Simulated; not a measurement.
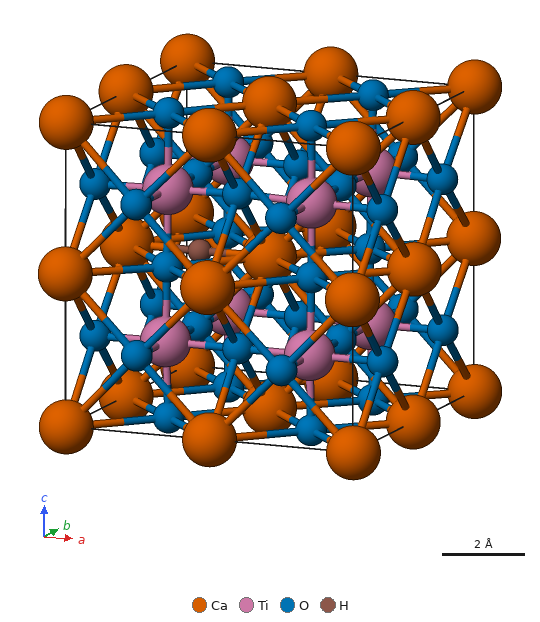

The input geometry (ball-and-stick view of the cell of the calculation, seen slightly off an axis).

## Geometry relaxation, with input and output: Ca8Ti8O24H (part 1 of 3)

System: Ca8Ti8O24H (defect cell, 41 atoms in the cell).
Method: DFT, PBEsol, PAW, plane waves.

Log
```
Pseudopotentials: kind: paw
Functional definition: PBEsol
  exchange = pbesol_x
  correlation = pbesol_c
Crystal: 41 atoms, lattice volume = 453.448 Å³
Basis set: ecut = 420 eV, 8829 PW (Γ), exchange–correlation on 108×108×108 points (8 copies of the dense FFT grid, shifted against one another)
Bands: 203, of which v1, the nominal top of the filled ones, is band 161 counted from 1 (160 counted from 0)
Symmetry: 1 space group operations
k-points: 1
Non-local potential: Ca, projectors of the file, l = 0: 3, l = 1: 2, l = 2: 2
Non-local potential: Ti, projectors of the file, l = 0: 3, l = 1: 2, l = 2: 3, l = 3: 1
Non-local potential: O, projectors of the file, l = 0: 2, l = 1: 2, l = 2: 1
Non-local potential: H, projectors of the file, l = 0: 2, l = 1: 1
PAW form: soft (Blöchl's): semilocal exchange-correlation on the pseudo side does not see the compensation charge
PAW frozen core: Ca, regenerated for the run's functional, and the local potential with it (the file was generated under x = pbe(κ = 0.804, μ = 0.2195149727645171), c = pbe(β = 0.06672455060314922))
PAW frozen core: Ti, regenerated for the run's functional, and the local potential with it (the file was generated under x = pbe(κ = 0.804, μ = 0.2195149727645171), c = pbe(β = 0.06672455060314922))
PAW frozen core: O, regenerated for the run's functional, and the local potential with it (the file was generated under x = pbe(κ = 0.804, μ = 0.2195149727645171), c = pbe(β = 0.06672455060314922))
PAW one-centre angular grid: Ca, 110 points (default); XC on 64 Gauss nodes
PAW one-centre angular grid: Ti, 590 points (default); XC on 64 Gauss nodes
PAW one-centre angular grid: O, 110 points (default); XC on 64 Gauss nodes
PAW one-centre angular grid: H, 110 points (default); XC on 64 Gauss nodes
Initial density: superposition of atomic densities (chi_scale 0.1, normalization cell, long waves kept (reshape's long-wave potential 0.01 eV rms))
Starting moments: Σ|m| = 1.001 μB on 7 of 41 sites
Initial wavefunctions: pseudopotential atomic-orbital guess
Functional: x = pbesol(κ = 0.804, μ = 0.12345679012345678), c = pbesol(β = 0.046)
SCF iter   1: F=—  HF=-47677.924151 eV  |F-HF|=—  |Δ(HF+E_count)|=         —  Δρ=3.34e-2 (↑3.31e-2 ↓3.34e-2)  dr2=1.70e1  dr2_m=7.60e-2  M=1.000 μB ∫|m|=1.037 μB  β_m=0.30  ethr=3.10e-3  ⟨swp⟩=6.0  Hψ=1752  notcnv=0  defer=36
Mixer restart at iter 1: flushing history
preconditioner: auto → Resta (q_TF=auto, 2.576 Å⁻¹)  ε∞=5.1  [insulator: Δε(μ)=0.224 eV  Ē_g=13.393 eV  σ=0.010 eV  W_gap=1.00  n_scr=122 (ndim 8)  ℏωp=27.1 eV  f_vac=0.000  D(μ)=0.00/eV (n_scr^D=0)  ε∞_Penn≈5.1]
spin=Collinear: Resta preconditioning applied to the charge; magnetization (m = ρ↑ − ρ↓) channel mixes plain (no charge-response kernel on spin).
SCF iter   2: F=—  HF=-47674.987979 eV  |F-HF|=—  |Δ(HF+E_count)|=    2.94e0  Δρ=2.06e-2 (↑2.04e-2 ↓2.06e-2)  dr2=6.51e0  dr2_m=5.79e-2  M=1.000 μB ∫|m|=1.036 μB  β_m=0.51  ethr=3.10e-3  ⟨swp⟩=2.5  Hψ=589  notcnv=0  defer=72
SCF iter   3: F=—  HF=-47678.472611 eV  |F-HF|=—  |Δ(HF+E_count)|=    3.48e0  Δρ=8.07e-3 (↑7.66e-3 ↓8.07e-3)  dr2=8.39e-1  dr2_m=2.57e-2  M=1.000 μB ∫|m|=1.043 μB  β_m=0.64  ethr=2.03e-3  ⟨swp⟩=3.0  Hψ=731  notcnv=0  defer=72
SCF iter   4: F=—  HF=-47679.441347 eV  |F-HF|=—  |Δ(HF+E_count)|=   9.69e-1  Δρ=4.67e-3 (↑4.45e-3 ↓4.67e-3)  dr2=2.87e-1  dr2_m=6.43e-3  M=1.000 μB ∫|m|=1.044 μB  β_m=0.62  ethr=2.61e-4  ⟨swp⟩=2.5  Hψ=787  notcnv=0  defer=72
SCF iter   5: F=—  HF=-47679.412743 eV  |F-HF|=—  |Δ(HF+E_count)|=         —  Δρ=1.89e-3 (↑1.69e-3 ↓1.89e-3)  dr2=4.24e-2  dr2_m=1.85e-3  M=1.000 μB ∫|m|=1.042 μB  β_m=0.62  ethr=8.95e-5  ⟨swp⟩=3.0  Hψ=666  notcnv=0  defer=72
Mixer restart at iter 5: flushing history
SCF iter   6: F=—  HF=-47679.419370 eV  |F-HF|=—  |Δ(HF+E_count)|=   6.63e-3  Δρ=1.12e-3 (↑1.06e-3 ↓1.12e-3)  dr2=1.66e-2  dr2_m=5.55e-4  M=1.000 μB ∫|m|=1.041 μB  β_m=0.63  ethr=1.32e-5  ⟨swp⟩=3.0  Hψ=574  notcnv=0  defer=72
SCF iter   7: F=—  HF=-47679.424182 eV  |F-HF|=—  |Δ(HF+E_count)|=   4.81e-3  Δρ=6.61e-4 (↑6.59e-4 ↓6.61e-4)  dr2=6.89e-3  dr2_m=1.69e-4  M=1.000 μB ∫|m|=1.040 μB  β_m=0.63  ethr=5.17e-6  ⟨swp⟩=2.0  Hψ=607  notcnv=0  defer=72
SCF iter   8: F=—  HF=-47679.425437 eV  |F-HF|=—  |Δ(HF+E_count)|=   1.25e-3  Δρ=1.13e-4 (↑1.13e-4 ↓1.11e-4)  dr2=1.71e-4  dr2_m=1.17e-6  M=1.000 μB ∫|m|=1.039 μB  β_m=0.79  ethr=2.14e-6  ⟨swp⟩=2.0  Hψ=564  notcnv=0  defer=72
SCF iter   9: F=—  HF=-47679.425519 eV  |F-HF|=—  |Δ(HF+E_count)|=   8.24e-5  Δρ=5.52e-5 (↑5.37e-5 ↓5.52e-5)  dr2=5.22e-5  dr2_m=1.06e-7  M=1.000 μB ∫|m|=1.038 μB  β_m=0.73  ethr=5.32e-8  ⟨swp⟩=2.0  Hψ=599  notcnv=0  defer=72
SCF iter  10: F=-47679.425512 eV  HF=-47679.425520 eV  |F-HF|=7.32e-6  |Δ(HF+E_count)|=   8.21e-7  Δρ=2.57e-5 (↑2.57e-5 ↓2.57e-5)  dr2=1.08e-5  dr2_m=1.06e-7  M=1.000 μB ∫|m|=1.038 μB  ethr=7.01e-9  ⟨swp⟩=21.0  Hψ=4027  notcnv=0
SCF 1 converged in 10 iterations: F = -47679.425512 eV  dr2 = 1.08e-5
  greatest PAW one-centre occupation: 0.999 electrons in one spin orbital (limit 2), on the Ti atom at site 8 (counted from 0), in its partial waves of l = 0
relax step   1: F+E_penalty+E_count = -47679.42551248 eV  Δ(F+E_penalty+E_count) = +0.000e0 eV  max|allowed force component| = 1.713e0 eV/Å  Δτ_max = 0.0000 Å  (10 SCF iters, dr2 threshold 2.25e-5 eV, accepted)
Initial density: handed on by an earlier stage of this run
Starting moments: Σ|m| = 1.001 μB on 7 of 41 sites; this step starts from the density that it was given
Initial wavefunctions: those handed on with the density
iter 1 solved again at ethr=3.89e-4 eV; its pass at ethr=3.10e-3 eV (dr2=1.25e0 eV) is discarded
SCF iter   1: F=—  HF=-47680.192495 eV  |F-HF|=—  |Δ(HF+E_count)|=         —  Δρ=6.63e-3 (↑6.63e-3 ↓5.71e-3)  dr2=1.24e0  dr2_m=1.87e-2  M=1.000 μB ∫|m|=1.045 μB  β_m=0.30  ethr=3.89e-4  ⟨swp⟩=1.5  Hψ=1415  notcnv=0  defer=67
preconditioner: auto → Resta (q_TF=auto, 2.576 Å⁻¹)  ε∞=5.1  [insulator: Δε(μ)=0.334 eV  Ē_g=13.448 eV  σ=0.010 eV  W_gap=1.00  n_scr=122 (ndim 8)  ℏωp=27.1 eV  f_vac=0.000  D(μ)=0.00/eV (n_scr^D=0)  ε∞_Penn≈5.1]
spin=Collinear: Resta preconditioning applied to the charge; magnetization (m = ρ↑ − ρ↓) channel mixes plain (no charge-response kernel on spin).
SCF iter   2: F=—  HF=-47680.015141 eV  |F-HF|=—  |Δ(HF+E_count)|=   1.77e-1  Δρ=3.57e-3 (↑3.57e-3 ↓3.56e-3)  dr2=4.49e-1  dr2_m=4.71e-3  M=1.000 μB ∫|m|=1.046 μB  β_m=0.49  ethr=3.87e-4  ⟨swp⟩=2.0  Hψ=617  notcnv=0  defer=73
SCF iter   3: F=—  HF=-47679.897797 eV  |F-HF|=—  |Δ(HF+E_count)|=   1.17e-1  Δρ=1.19e-3 (↑1.18e-3 ↓1.19e-3)  dr2=4.67e-2  dr2_m=2.74e-4  M=1.000 μB ∫|m|=1.047 μB  β_m=0.51  ethr=1.40e-4  ⟨swp⟩=2.5  Hψ=682  notcnv=0  defer=73
SCF iter   4: F=—  HF=-47679.886538 eV  |F-HF|=—  |Δ(HF+E_count)|=   1.13e-2  Δρ=5.70e-4 (↑5.70e-4 ↓4.73e-4)  dr2=4.57e-3  dr2_m=1.21e-4  M=1.000 μB ∫|m|=1.047 μB  β_m=0.62  ethr=1.45e-5  ⟨swp⟩=2.5  Hψ=648  notcnv=0  defer=73
SCF iter   5: F=—  HF=-47679.885576 eV  |F-HF|=—  |Δ(HF+E_count)|=   9.62e-4  Δρ=2.89e-4 (↑2.89e-4 ↓2.41e-4)  dr2=9.10e-4  dr2_m=2.52e-5  M=1.000 μB ∫|m|=1.047 μB  β_m=0.59  ethr=1.42e-6  ⟨swp⟩=2.0  Hψ=710  notcnv=0  defer=73
SCF iter   6: F=—  HF=-47679.885576 eV  |F-HF|=—  |Δ(HF+E_count)|=   6.26e-7  Δρ=1.15e-4 (↑1.15e-4 ↓8.99e-5)  dr2=1.28e-4  dr2_m=4.51e-6  M=1.000 μB ∫|m|=1.047 μB  β_m=0.70  ethr=2.83e-7  ⟨swp⟩=2.5  Hψ=579  notcnv=0  defer=73
SCF iter   7: F=-47679.885584 eV  HF=-47679.885604 eV  |F-HF|=2.00e-5  |Δ(HF+E_count)|=   2.80e-5  Δρ=4.64e-5 (↑4.42e-5 ↓4.64e-5)  dr2=3.25e-5  dr2_m=1.94e-7  M=1.000 μB ∫|m|=1.046 μB  ethr=3.12e-8  ⟨swp⟩=18.0  Hψ=3412  notcnv=0
relax step   2: F+E_penalty+E_count = -47679.88558428 eV  Δ(F+E_penalty+E_count) = -4.601e-1 eV  max|allowed force component| = 6.307e-1 eV/Å  Δτ_max = 0.1958 Å  (7 SCF iters, dr2 threshold 1.00e-4 eV, accepted)
preconditioner: auto → Resta (q_TF=auto, 2.576 Å⁻¹)  ε∞=5.1  [insulator: Δε(μ)=1.130 eV  Ē_g=13.435 eV  σ=0.010 eV  W_gap=1.00  n_scr=122 (ndim 8)  ℏωp=27.1 eV  f_vac=0.000  D(μ)=0.00/eV (n_scr^D=0)  ε∞_Penn≈5.1]
spin=Collinear: Resta preconditioning applied to the charge; magnetization (m = ρ↑ − ρ↓) channel mixes plain (no charge-response kernel on spin).
relax step   3: F+E_penalty+E_count = -47680.18046752 eV  Δ(F+E_penalty+E_count) = -2.949e-1 eV  max|allowed force component| = 2.898e-1 eV/Å  Δτ_max = 0.1303 Å  (7 SCF iters, dr2 threshold 2.49e-5 eV, accepted)
preconditioner: auto → Resta (q_TF=auto, 2.576 Å⁻¹)  ε∞=5.1  [insulator: Δε(μ)=1.425 eV  Ē_g=13.380 eV  σ=0.010 eV  W_gap=1.00  n_scr=122 (ndim 8)  ℏωp=27.1 eV  f_vac=0.001  D(μ)=0.00/eV (n_scr^D=0)  ε∞_Penn≈5.1]
spin=Collinear: Resta preconditioning applied to the charge; magnetization (m = ρ↑ − ρ↓) channel mixes plain (no charge-response kernel on spin).
relax step   4: F+E_penalty+E_count = -47680.42573779 eV  Δ(F+E_penalty+E_count) = -2.453e-1 eV  max|allowed force component| = 6.229e-1 eV/Å  Δτ_max = 0.1671 Å  (8 SCF iters, dr2 threshold 1.14e-5 eV, accepted)
preconditioner: auto → Resta (q_TF=auto, 2.576 Å⁻¹)  ε∞=5.2  [insulator: Δε(μ)=1.438 eV  Ē_g=13.250 eV  σ=0.010 eV  W_gap=1.00  n_scr=122 (ndim 8)  ℏωp=27.1 eV  f_vac=0.001  D(μ)=0.00/eV (n_scr^D=0)  ε∞_Penn≈5.2]
spin=Collinear: Resta preconditioning applied to the charge; magnetization (m = ρ↑ − ρ↓) channel mixes plain (no charge-response kernel on spin).
relax step   5: F+E_penalty+E_count = -47680.89445261 eV  Δ(F+E_penalty+E_count) = -4.687e-1 eV  max|allowed force component| = 9.082e-1 eV/Å  Δτ_max = 0.2000 Å  (7 SCF iters, dr2 threshold 8.20e-5 eV, accepted)
preconditioner: auto → Resta (q_TF=auto, 2.576 Å⁻¹)  ε∞=5.3  [insulator: Δε(μ)=1.336 eV  Ē_g=13.049 eV  σ=0.010 eV  W_gap=1.00  n_scr=122 (ndim 8)  ℏωp=27.1 eV  f_vac=0.000  D(μ)=0.00/eV (n_scr^D=0)  ε∞_Penn≈5.3]
spin=Collinear: Resta preconditioning applied to the charge; magnetization (m = ρ↑ − ρ↓) channel mixes plain (no charge-response kernel on spin).
relax step   6: F+E_penalty+E_count = -47681.38751024 eV  Δ(F+E_penalty+E_count) = -4.931e-1 eV  max|allowed force component| = 9.252e-1 eV/Å  Δτ_max = 0.1901 Å  (7 SCF iters, dr2 threshold 1.00e-4 eV, accepted)
preconditioner: auto → Resta (q_TF=auto, 2.576 Å⁻¹)  ε∞=5.3  [insulator: Δε(μ)=1.125 eV  Ē_g=13.042 eV  σ=0.010 eV  W_gap=1.00  n_scr=122 (ndim 8)  ℏωp=27.1 eV  f_vac=0.001  D(μ)=0.00/eV (n_scr^D=0)  ε∞_Penn≈5.3]
spin=Collinear: Resta preconditioning applied to the charge; magnetization (m = ρ↑ − ρ↓) channel mixes plain (no charge-response kernel on spin).
relax step   7: F+E_penalty+E_count = -47681.90961136 eV  Δ(F+E_penalty+E_count) = -5.221e-1 eV  max|allowed force component| = 5.256e-1 eV/Å  Δτ_max = 0.1525 Å  (7 SCF iters, dr2 threshold 1.00e-4 eV, accepted)
preconditioner: auto → Resta (q_TF=auto, 2.576 Å⁻¹)  ε∞=5.3  [insulator: Δε(μ)=0.889 eV  Ē_g=13.072 eV  σ=0.010 eV  W_gap=1.00  n_scr=122 (ndim 8)  ℏωp=27.1 eV  f_vac=0.000  D(μ)=0.00/eV (n_scr^D=0)  ε∞_Penn≈5.3]
spin=Collinear: Resta preconditioning applied to the charge; magnetization (m = ρ↑ − ρ↓) channel mixes plain (no charge-response kernel on spin).
relax step   8: F+E_penalty+E_count = -47682.15814891 eV  Δ(F+E_penalty+E_count) = -2.485e-1 eV  max|allowed force component| = 3.147e-1 eV/Å  Δτ_max = 0.2000 Å  (7 SCF iters, dr2 threshold 8.91e-5 eV, accepted)
preconditioner: auto → Resta (q_TF=auto, 2.576 Å⁻¹)  ε∞=5.3  [insulator: Δε(μ)=1.416 eV  Ē_g=13.078 eV  σ=0.010 eV  W_gap=1.00  n_scr=122 (ndim 8)  ℏωp=27.1 eV  f_vac=0.001  D(μ)=0.00/eV (n_scr^D=0)  ε∞_Penn≈5.3]
spin=Collinear: Resta preconditioning applied to the charge; magnetization (m = ρ↑ − ρ↓) channel mixes plain (no charge-response kernel on spin).
relax step   9: F+E_penalty+E_count = -47682.38127257 eV  Δ(F+E_penalty+E_count) = -2.231e-1 eV  max|allowed force component| = 2.679e-1 eV/Å  Δτ_max = 0.2000 Å  (7 SCF iters, dr2 threshold 3.20e-5 eV, accepted)
preconditioner: auto → Resta (q_TF=auto, 2.576 Å⁻¹)  ε∞=5.2  [insulator: Δε(μ)=1.741 eV  Ē_g=13.156 eV  σ=0.010 eV  W_gap=1.00  n_scr=122 (ndim 8)  ℏωp=27.1 eV  f_vac=0.003  D(μ)=0.00/eV (n_scr^D=0)  ε∞_Penn≈5.2]
spin=Collinear: Resta preconditioning applied to the charge; magnetization (m = ρ↑ − ρ↓) channel mixes plain (no charge-response kernel on spin).
relax step  10: F+E_penalty+E_count = -47682.34882782 eV  Δ(F+E_penalty+E_count) = +3.244e-2 eV  max|allowed force component| = 4.126e-1 eV/Å  Δτ_max = 0.2000 Å  (8 SCF iters, dr2 threshold 2.57e-5 eV, rejected (line search))
preconditioner: auto → Resta (q_TF=auto, 2.576 Å⁻¹)  ε∞=5.2  [insulator: Δε(μ)=1.720 eV  Ē_g=13.168 eV  σ=0.010 eV  W_gap=1.00  n_scr=122 (ndim 8)  ℏωp=27.1 eV  f_vac=0.002  D(μ)=0.00/eV (n_scr^D=0)  ε∞_Penn≈5.2]
spin=Collinear: Resta preconditioning applied to the charge; magnetization (m = ρ↑ − ρ↓) channel mixes plain (no charge-response kernel on spin).
relax step  11: F+E_penalty+E_count = -47682.42656251 eV  Δ(F+E_penalty+E_count) = -4.529e-2 eV  max|allowed force component| = 2.898e-1 eV/Å  Δτ_max = 0.0902 Å  (11 SCF iters, accepted)
preconditioner: auto → Resta (q_TF=auto, 2.576 Å⁻¹)  ε∞=5.3  [insulator: Δε(μ)=1.684 eV  Ē_g=13.122 eV  σ=0.010 eV  W_gap=1.00  n_scr=122 (ndim 8)  ℏωp=27.1 eV  f_vac=0.002  D(μ)=0.00/eV (n_scr^D=0)  ε∞_Penn≈5.3]
spin=Collinear: Resta preconditioning applied to the charge; magnetization (m = ρ↑ − ρ↓) channel mixes plain (no charge-response kernel on spin).
relax step  12: F+E_penalty+E_count = -47682.47257813 eV  Δ(F+E_penalty+E_count) = -4.602e-2 eV  max|allowed force component| = 6.502e-2 eV/Å  Δτ_max = 0.0718 Å  (6 SCF iters, dr2 threshold 6.09e-5 eV, accepted)
preconditioner: auto → Resta (q_TF=auto, 2.576 Å⁻¹)  ε∞=5.2  [insulator: Δε(μ)=1.679 eV  Ē_g=13.152 eV  σ=0.010 eV  W_gap=1.00  n_scr=122 (ndim 8)  ℏωp=27.1 eV  f_vac=0.002  D(μ)=0.00/eV (n_scr^D=0)  ε∞_Penn≈5.2]
spin=Collinear: Resta preconditioning applied to the charge; magnetization (m = ρ↑ − ρ↓) channel mixes plain (no charge-response kernel on spin).
```

Run time: the PBEsol relaxation behind this (41 atoms in its input) needed 1.8 min (wall time) on 8 threads of Intel Xeon Platinum 8259CL. Command: `dft run in.yaml --threads 8 --pin off --max-ram 13300MiB --runs-dir r --events-out ev --progress --plain`. The host was shared with other jobs. The program was a development build.
